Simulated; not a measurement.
# Run report: GeSiH₆, geometry relaxation

The run: geometry relaxation of GeSiH₆. Method and program: RKS B3LYP/def2-SVP.

The input holds or restrains some coordinates. It belongs to a series of runs on one base structure; here: pulled along the bonds that form and break, towards end A. Figures and captions count atoms from 1; the log counts them from 0 in places.

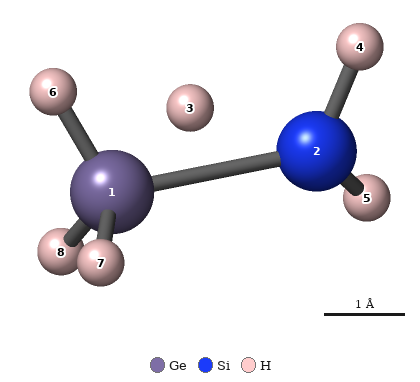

*The structure as given in the input (ball-and-stick view, seen at a tilt; atoms are numbered from 1 in the order of the input). Sticks mark near contacts.*

Bond lengths as drawn: Ge–H 1.50 to 1.56 Å, Ge–Si 2.69 Å and H–Si 1.46 Å.

Summary:

| quantity | value |
| --- | --- |
| outcome | converged under the restraints of the input |
| total energy | −64485.5239 eV |
| mean-field energy | −64485.5239 eV |
| largest force (length of the vector) at the end, held atoms and coordinates included | 1.141 eV/Å |
| hardware | 2 threads of Arm Neoverse V1, 24 GiB of memory available, shared host |
| wall time | 11 s (CPU time 20 s) |
| peak memory | 0.16 GiB |

Input file:
```yaml
crystal:
  periodic: [false, false, false]
  atoms:
    - { symbol: Ge, position_ang: [-0.586, -0.9534, 0.4155] }
    - { symbol: Si, position_ang: [0.6893, 1.3837, 0.019] }
    - { symbol: H, position_ang: [0.2976, -0.0429, -1.1297] }
    - { symbol: H, position_ang: [0.0201, 2.444, -0.7267] }
    - { symbol: H, position_ang: [2.1328, 1.4166, -0.1839] }
    - { symbol: H, position_ang: [-1.7951, -1.0585, -0.4643] }
    - { symbol: H, position_ang: [-1.1053, -1.0843, 1.8755] }
    - { symbol: H, position_ang: [0.3467, -2.1053, 0.1946] }
basis:
  gaussian: { orbitals: def2-SVP }
hamiltonian:
  xc: b3lyp
relax:
  f_tol: 0.15
  max_steps: 25
  restrain:
    - { distance: [0, 2], at: 2.81, k: 30.0 }
    - { distance: [0, 1], at: 2.31, k: 30.0 }
    - { distance: [1, 2], at: 1.42, k: 30.0 }
output:
  orbitals: {}
```

Run as:
```bash
dft run input.yaml --threads 2 --pin off --max-ram 3072MiB --backend cpu --events-out ev --progress --plain --runs-dir out
```

Log:
```
The last accepted step is kept in [file] (removed where the run ends without a failure and the disk answers)
Engine: dft, aarch64-unknown-linux-gnu
Functional definition: B3LYP
  parameter a0 = 0.2
  parameter ax = 0.72
  parameter ac = 0.81
  exchange = (1 - a0 - ax)*slater_x + ax*b88_x + a0*exact_x
  correlation = (1 - ac)*vwn_rpa_c + ac*lyp_c
849 factors; integrals over basis functions are off by at most 3.2e-4 eV
mean field evaluation 1: about -64482.5957 eV, gradient 1.8e1 eV
mean field evaluation 2: about -64482.9015 eV, gradient 1.6e1 eV
mean field evaluation 4: about -64483.1803 eV, gradient 1.9e-1 eV
mean field evaluation 8: about -64483.1814 eV, gradient 1.7e-2 eV
mean field -64483.18139359 eV, -2369.7132079442 hartree, gradient 4.6e-5 eV, S^2 0.000000; 0 other end points of the search recorded, 0 dependent functions left out
the calculation of the forces begins
reference -64483.18164840 eV, -2369.7132173082 hartree; 26, 26 occupied and 54, 54 virtual orbitals, 849 factors
relax step   1: F+E_penalty+E_count = -64483.18139359 eV  Δ(F+E_penalty+E_count) = +0.000e0 eV  max|allowed force component| = 3.201e0 eV/Å  E_restraint = 15.12167479 eV  max|allowed force component, restraints' pulls added| = 2.350e1 eV/Å  Δτ_max = 0.0000 Å  (23 SCF iters, accepted)
  distance Ge 0 - H 2 = 1.9994 Å
  distance Ge 0 - Si 1 = 2.6918 Å
  distance Si 1 - H 2 = 1.8730 Å
these checks for a lower state are left out or cut short: starts, cluster_reference, orbital_swaps, neighbouring_geometries, increment
849 factors; integrals over basis functions are off by at most 3.0e-4 eV
mean field evaluation 16: about -64483.9912 eV, gradient 4.7e-1 eV
mean field -64483.99433467 eV, -2369.7430829780 hartree, gradient 8.7e-6 eV, S^2 0.000000; 0 other end points of the search recorded, 0 dependent functions left out
the calculation of the forces begins
reference -64483.99458968 eV, -2369.7430923492 hartree; 26, 26 occupied and 54, 54 virtual orbitals, 849 factors
relax step   2: F+E_penalty+E_count = -64483.99433467 eV  Δ(F+E_penalty+E_count) = -8.129e-1 eV  max|allowed force component| = 2.101e0 eV/Å  E_restraint = 6.45724359 eV  max|allowed force component, restraints' pulls added| = 1.415e1 eV/Å  Δτ_max = 0.1949 Å  (28 SCF iters, accepted)
  distance Ge 0 - H 2 = 2.2656 Å
  distance Ge 0 - Si 1 = 2.5778 Å
  distance Si 1 - H 2 = 1.6697 Å
these checks for a lower state are left out or cut short: starts, cluster_reference, orbital_swaps, neighbouring_geometries, increment
849 factors; integrals over basis functions are off by at most 3.3e-4 eV
mean field -64484.51546518 eV, -2369.7622341709 hartree, gradient 1.9e-5 eV, S^2 0.000000; 0 other end points of the search recorded, 0 dependent functions left out
the calculation of the forces begins
reference -64484.51572049 eV, -2369.7622435536 hartree; 26, 26 occupied and 54, 54 virtual orbitals, 849 factors
relax step   3: F+E_penalty+E_count = -64484.51546518 eV  Δ(F+E_penalty+E_count) = -5.211e-1 eV  max|allowed force component| = 2.203e0 eV/Å  E_restraint = 1.85482375 eV  max|allowed force component, restraints' pulls added| = 6.044e0 eV/Å  Δτ_max = 0.1949 Å  (25 SCF iters, accepted)
  distance Ge 0 - H 2 = 2.5215 Å
  distance Ge 0 - Si 1 = 2.4902 Å
  distance Si 1 - H 2 = 1.5092 Å
these checks for a lower state are left out or cut short: starts, cluster_reference, orbital_swaps, neighbouring_geometries, increment
849 factors; integrals over basis functions are off by at most 4.0e-4 eV
mean field evaluation 32: about -64484.9569 eV, gradient 2.6e-4 eV
mean field -64484.95692650 eV, -2369.7784575752 hartree, gradient 1.0e-5 eV, S^2 0.000000; 0 other end points of the search recorded, 0 dependent functions left out
the calculation of the forces begins
reference -64484.95718382 eV, -2369.7784670316 hartree; 26, 26 occupied and 54, 54 virtual orbitals, 849 factors
relax step   4: F+E_penalty+E_count = -64484.95692650 eV  Δ(F+E_penalty+E_count) = -4.415e-1 eV  max|allowed force component| = 1.242e0 eV/Å  E_restraint = 0.33146255 eV  max|allowed force component, restraints' pulls added| = 1.883e0 eV/Å  Δτ_max = 0.1912 Å  (25 SCF iters, accepted)
  distance Ge 0 - H 2 = 2.7070 Å
  distance Ge 0 - Si 1 = 2.4056 Å
  distance Si 1 - H 2 = 1.4684 Å
these checks for a lower state are left out or cut short: starts, cluster_reference, orbital_swaps, neighbouring_geometries, increment
849 factors; integrals over basis functions are off by at most 4.1e-4 eV
mean field -64485.38589924 eV, -2369.7942220328 hartree, gradient 9.4e-6 eV, S^2 0.000000; 0 other end points of the search recorded, 0 dependent functions left out
the calculation of the forces begins
reference -64485.38615521 eV, -2369.7942314392 hartree; 26, 26 occupied and 54, 54 virtual orbitals, 849 factors
relax step   5: F+E_penalty+E_count = -64485.38589924 eV  Δ(F+E_penalty+E_count) = -4.290e-1 eV  max|allowed force component| = 9.540e-1 eV/Å  E_restraint = 0.06363961 eV  max|allowed force component, restraints' pulls added| = 7.346e-1 eV/Å  Δτ_max = 0.2000 Å  (24 SCF iters, accepted)
  distance Ge 0 - H 2 = 2.7794 Å
  distance Ge 0 - Si 1 = 2.3557 Å
  distance Si 1 - H 2 = 1.4549 Å
these checks for a lower state are left out or cut short: starts, cluster_reference, orbital_swaps, neighbouring_geometries, increment
849 factors; integrals over basis functions are off by at most 4.4e-4 eV
mean field -64485.52360352 eV, -2369.7992825715 hartree, gradient 8.4e-6 eV, S^2 0.000000; 0 other end points of the search recorded, 0 dependent functions left out
the calculation of the forces begins
reference -64485.52385854 eV, -2369.7992919434 hartree; 26, 26 occupied and 54, 54 virtual orbitals, 849 factors
relax step   6: F+E_penalty+E_count = -64485.52360352 eV  Δ(F+E_penalty+E_count) = -1.377e-1 eV  max|allowed force component| = 1.101e0 eV/Å  E_restraint = 0.01721148 eV  max|allowed force component, restraints' pulls added| = 9.347e-2 eV/Å  Δτ_max = 0.1584 Å  (23 SCF iters, accepted)
  distance Ge 0 - H 2 = 2.8311 Å
  distance Ge 0 - Si 1 = 2.3218 Å
  distance Si 1 - H 2 = 1.4437 Å
```

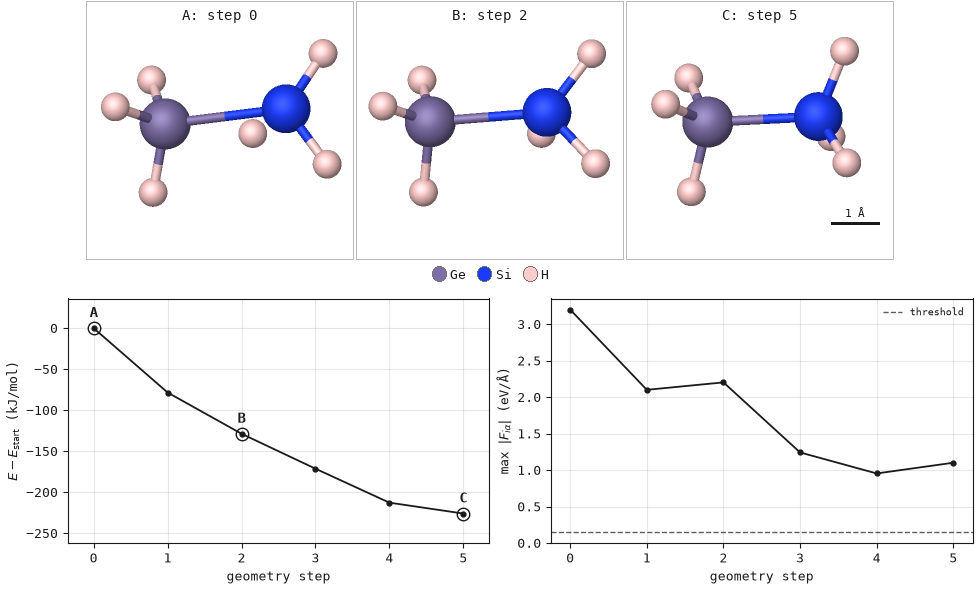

*Frames of the restrained relaxation (ball-and-stick view, seen at a tilt) above the curves, on which the letters mark them (the first geometry is step 0 here and step 1 in the log).*

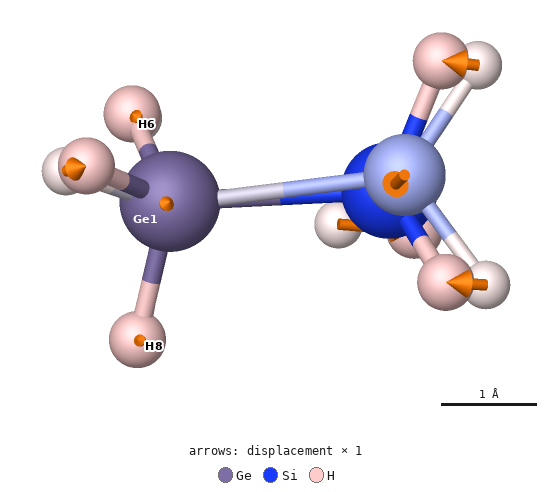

*Start (faint) and end (solid) with the displacements as orange arrows, at true length (ball-and-stick view, seen at a tilt). The two geometries are laid on each other by the best rigid fit.*

Over 5 geometry steps the energy falls by 226.0 kJ/mol. The largest force component goes from 3.2 to 1.1 eV/Å. H3 moves most after the best rigid fit: 0.84 Å. By element the largest moves are H 0.84 Å, Si 0.60 Å, Ge 0.13 Å. Distances before and after: Si2–H3 1.873 → 1.444 Å, Ge1–Si2 2.692 → 2.322 Å, Ge1–H6 1.499 → 1.550 Å, Si2–H4 1.459 → 1.489 Å. New bonds form: Si2–H3 (1.87 → 1.44 Å). Among the angles that change: Si2–Ge1–H7 111.7° → 118.8°, Ge1–Si2–H5 120.6° → 115.1°, Ge1–Si2–H4 119.3° → 115.2°. (Atoms are counted from 1 in the order of the input.)

```
849 factors; integrals over basis functions are off by at most 4.4e-4 eV
mean field -64485.52360352 eV, -2369.7992825715 hartree, gradient 8.4e-6 eV, S^2 0.000000; 1 other end points of the search recorded, 0 dependent functions left out
the calculation of the forces begins
reference -64485.52385854 eV, -2369.7992919434 hartree; 26, 26 occupied and 54, 54 virtual orbitals, 849 factors
Total energy: -64485.52385854 eV, -2369.7992919434 hartree
Atom 0 at    -0.559310    -0.850496     0.488096 Å, force    -0.454795    -0.635525     0.535423 eV/Å
Atom 1 at     0.586099     0.965846    -0.394995 Å, force     0.156257     0.588161     0.429927 eV/Å
Atom 2 at     0.688866     0.404829    -1.721273 Å, force     0.297897    -0.025783    -1.101328 eV/Å
Atom 3 at    -0.179540     2.242103    -0.429147 Å, force    -0.023014     0.021487     0.026467 eV/Å
Atom 4 at     1.942312     1.194875     0.173711 Å, force     0.018996     0.002916     0.047591 eV/Å
Atom 5 at    -1.837820    -1.046837    -0.365448 Å, force     0.044935    -0.002917     0.047072 eV/Å
Atom 6 at    -0.979004    -0.814817     1.973769 Å, force     0.010774     0.020109    -0.005659 eV/Å
Atom 7 at     0.338497    -2.095604     0.275286 Å, force    -0.051049     0.031552     0.020506 eV/Å
Dipole moment:     0.034152     0.080645     0.013781 e Å
```

Trajectory as extended XYZ (Å, eV, eV/Å), 6 frames, from step=1 to step=6:
```
8
Properties=species:S:1:pos:R:3:forces:R:3 step=1 energy=-64483.18139
Ge   -0.5860   -0.9534    0.4155    0.4666   1.5476   1.0184
Si    0.6893    1.3837    0.0190   -1.5450  -3.2006  -0.2273
H     0.2976   -0.0429   -1.1297    0.7468   1.7049   0.3367
H     0.0201    2.4440   -0.7267   -0.3649   0.3211  -0.3762
H     2.1328    1.4166   -0.1839    0.5969  -0.1529  -0.1081
H    -1.7951   -1.0585   -0.4643   -0.5584   0.1227  -0.5524
H    -1.1053   -1.0843    1.8755    0.0312   0.1096   0.1052
H     0.3467   -2.1053    0.1946    0.6269  -0.4524  -0.1963
8
Properties=species:S:1:pos:R:3:forces:R:3 step=2 energy=-64483.99434
Ge   -0.6129   -0.9493    0.5191    0.7499   1.0436  -0.8279
Si    0.6303    1.2434   -0.0207   -0.5299  -2.1007  -1.9956
H     0.3941    0.1024   -1.2166    0.6292   1.4472   0.2750
H     0.0205    2.4360   -0.7239   -0.2101  -0.2865   0.5041
H     2.1252    1.4122   -0.1827   -0.3049  -0.2472   0.5214
H    -1.7946   -1.0561   -0.4633    0.0107   0.2354  -0.0254
H    -1.1107   -1.0849    1.8925   -0.5540  -0.1917   1.5292
H     0.3483   -2.1038    0.1956    0.2093   0.0999   0.0190
8
Properties=species:S:1:pos:R:3:forces:R:3 step=3 energy=-64484.51546
Ge   -0.6318   -0.9401    0.6044    0.9134   0.5577  -2.2031
Si    0.5870    1.1129   -0.1035    0.4269  -0.0262  -1.7375
H     0.4890    0.2330   -1.3258    0.2665   0.3123  -0.4724
H     0.0141    2.4250   -0.6995   -0.1665  -0.7136   0.8675
H     2.1104    1.4052   -0.1592   -0.8020  -0.4092   0.7582
H    -1.7858   -1.0484   -0.4564    0.2432   0.2250   0.3875
H    -1.1302   -1.0948    1.9410   -0.7876  -0.2866   2.1352
H     0.3472   -2.0928    0.1991   -0.0939   0.3405   0.2645
8
Properties=species:S:1:pos:R:3:forces:R:3 step=4 energy=-64484.95693
Ge   -0.6191   -0.9027    0.6266    0.2977  -0.1107  -1.2423
Si    0.5656    1.0238   -0.1932    0.8715   1.1947  -1.0907
H     0.5700    0.3143   -1.4788    0.0796  -0.2082  -0.7318
H    -0.0111    2.3921   -0.6429   -0.1692  -0.7975   0.7750
H     2.0757    1.3769   -0.1006   -0.8407  -0.4836   0.6567
H    -1.7720   -1.0326   -0.4297    0.1521   0.1754   0.3606
H    -1.1502   -1.1018    1.9994   -0.3029  -0.0314   0.9932
H     0.3413   -2.0701    0.2193   -0.0882   0.2612   0.2792
8
Properties=species:S:1:pos:R:3:forces:R:3 step=5 energy=-64485.38590
Ge   -0.5896   -0.8945    0.5302   -0.1047  -0.1537   0.0372
Si    0.5654    0.9833   -0.3000    0.5090   0.8304  -0.2673
H     0.6353    0.3729   -1.6189    0.1931  -0.1293  -0.9540
H    -0.0881    2.3234   -0.5250   -0.1631  -0.3191   0.3411
H     1.9996    1.2839    0.0559   -0.3035  -0.2389   0.3114
H    -1.8273   -1.0413   -0.3857    0.0347  -0.0022   0.0312
H    -1.0449   -0.9338    1.9732   -0.1458  -0.0017   0.4948
H     0.3497   -2.0939    0.2703   -0.0198   0.0145   0.0055
8
Properties=species:S:1:pos:R:3:forces:R:3 step=6 energy=-64485.52360
Ge   -0.5593   -0.8505    0.4881   -0.4548  -0.6355   0.5354
Si    0.5861    0.9658   -0.3950    0.1563   0.5882   0.4299
H     0.6889    0.4048   -1.7213    0.2979  -0.0258  -1.1013
H    -0.1795    2.2421   -0.4291   -0.0230   0.0215   0.0265
H     1.9423    1.1949    0.1737    0.0190   0.0029   0.0476
H    -1.8378   -1.0468   -0.3654    0.0449  -0.0029   0.0471
H    -0.9790   -0.8148    1.9738    0.0108   0.0201  -0.0057
H     0.3385   -2.0956    0.2753   -0.0510   0.0316   0.0205
```

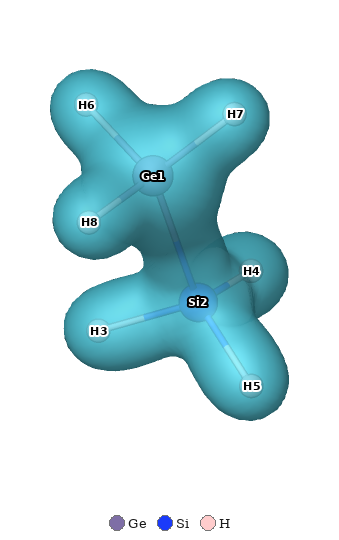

*Isosurface of the total electron density at 0.4 e/Å³ (cyan), seen at an oblique angle.*

At this value the surface is in one piece. On the grid the lowest density along these lines, outside the cores, is 0.63 e/Å³ (Si–Ge, 2.32 Å), 0.81 e/Å³ (Si–H, 1.44 Å) and 0.87 e/Å³ (Ge–H, 1.54 Å).

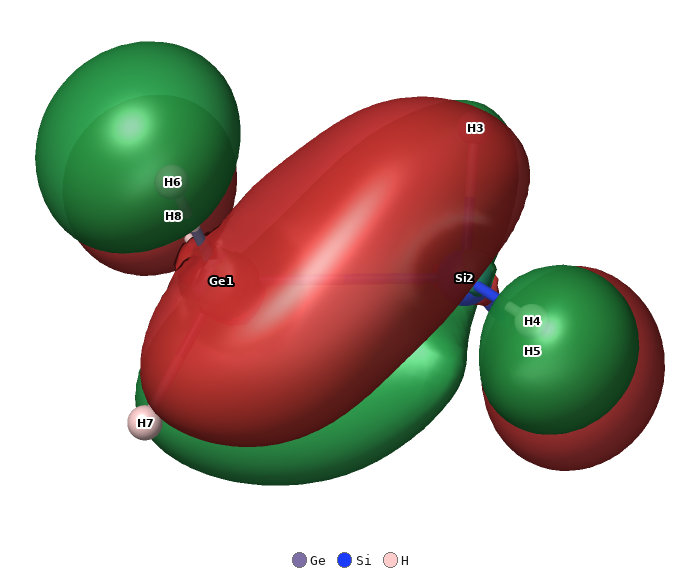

*The LUMO at ±0.08 Å⁻³ᐟ² (green and red are the two phases), seen from the side.*

Its energy is 0.44 eV.
